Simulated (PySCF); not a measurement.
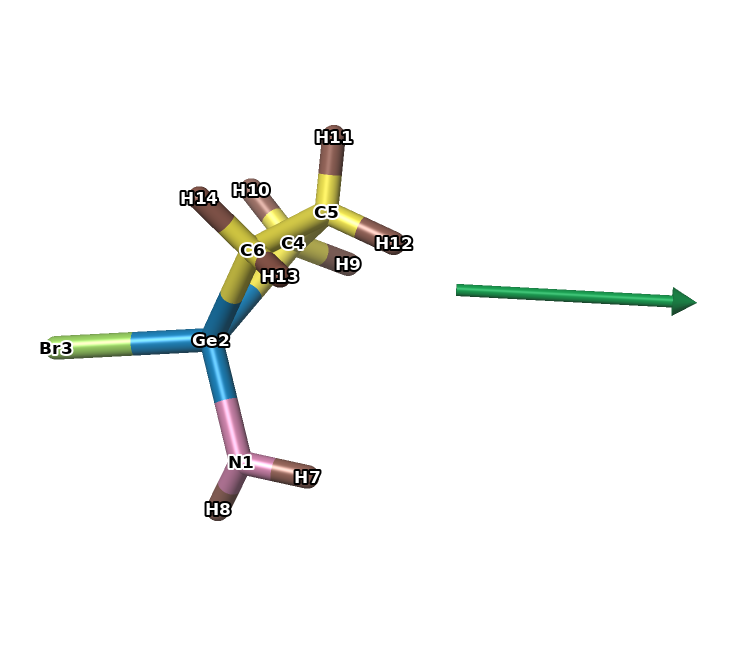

The arrow beside the molecule shows the direction of the dipole moment, from the negative to the positive end (its length means nothing). The geometry was computed by an optimisation with GFN2-xTB. No frequency run is at hand to confirm it as a minimum. Level of theory: B3LYP/pcJ-1 (pcSseg-1 on Br) (pcSseg-1 on Ge), gas phase (PySCF 2.14.0).

How large is the dipole moment?

2.74 D; it points from the side of Br3 to the side of H12 (the outermost atoms at the two ends).

The geometry is semi-empirical. Around Br, Ge such bond lengths and angles can be off by a tenth of an ångström or more and by several degrees, and values that hang on the shape move with them.

The PySCF run behind this (14 atoms in its input) took 2.9 min of wall time on one thread of Arm Neoverse N1, with a peak memory of 1.3 GiB. The host was shared with other jobs, which can slow a run.
